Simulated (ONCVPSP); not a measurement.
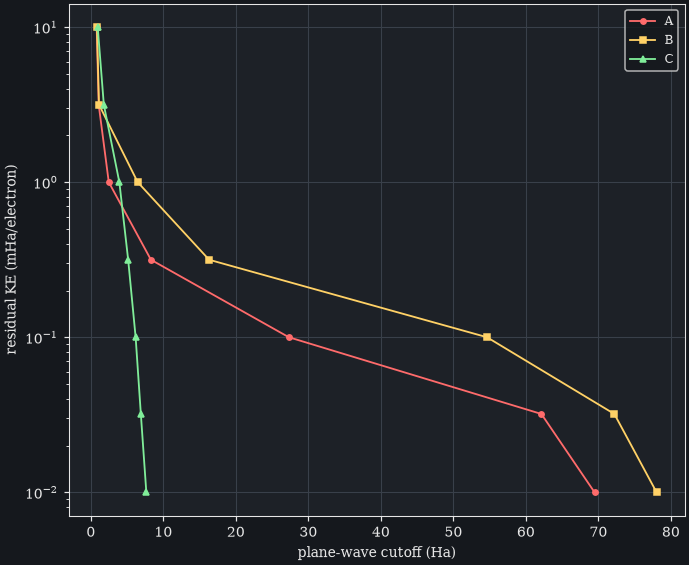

The residual kinetic energy of the p (empty) wave for 3 variants of one potential.

Base settings:

```
Element                 : Co (Z = 27)
Generator               : ONCVPSP 4.0.1
Type                    : optimised norm-conserving Vanderbilt (ONCV)
Functional              : LDA (Perdew-Wang 92)
Relativity              : scalar-relativistic
Frozen core             : [Ar]
Valence charge          : 9
Reference configuration : 3d8 4s1
Partial waves           : 4s: rc 2.20 bohr, ncon 4, nbas 8, qcut 3.5 1/bohr, 2 projectors, debl 2.3 Ha; p scattering state at 0.02 Ha: rc 1.95 bohr, ncon 4, nbas 9, qcut 4.4 1/bohr, 2 projectors, debl 3.8 Ha; 3d: rc 1.30 bohr, ncon 4, nbas 8, qcut 14 1/bohr, 2 projectors, debl 1.5 Ha; f scattering state at 0.41 Ha: rc 2.30 bohr, ncon 4, nbas 8, qcut 4.9 1/bohr, 1 projector
Local potential         : polynomial inside 0.95 bohr (lpopt 4, dvloc0 1 Ha)
Core correction         : polynomial model core, fcfact 0.6
```

Question: Match the curves to these variants:
1. base
2. all radii scaled by 0.96 (s 2.12, p 1.88, d 1.24, f 2.22 bohr)
3. p: rc 2.44

Answer: A = 1, B = 2, C = 3.

Question: What did the other tests of these runs give?

Answer: A: loose cutoff 66 Ha; bound ghosts flagged none; 3 of 4 tests not solved. B: loose cutoff 69 Ha; bound ghosts flagged s; 1 of 4 tests not solved. C: loose cutoff 66 Ha; bound ghosts flagged none; 3 of 4 tests not solved. The loose cutoff is the first of the cutoffs at which the residual kinetic energy of the hardest occupied pseudo-wave falls to 1 and 0.1 mHa per electron.

Timing: 3 timed runs behind this took 3.4 to 3.8 s of wall time each, on one thread (processor not recorded).
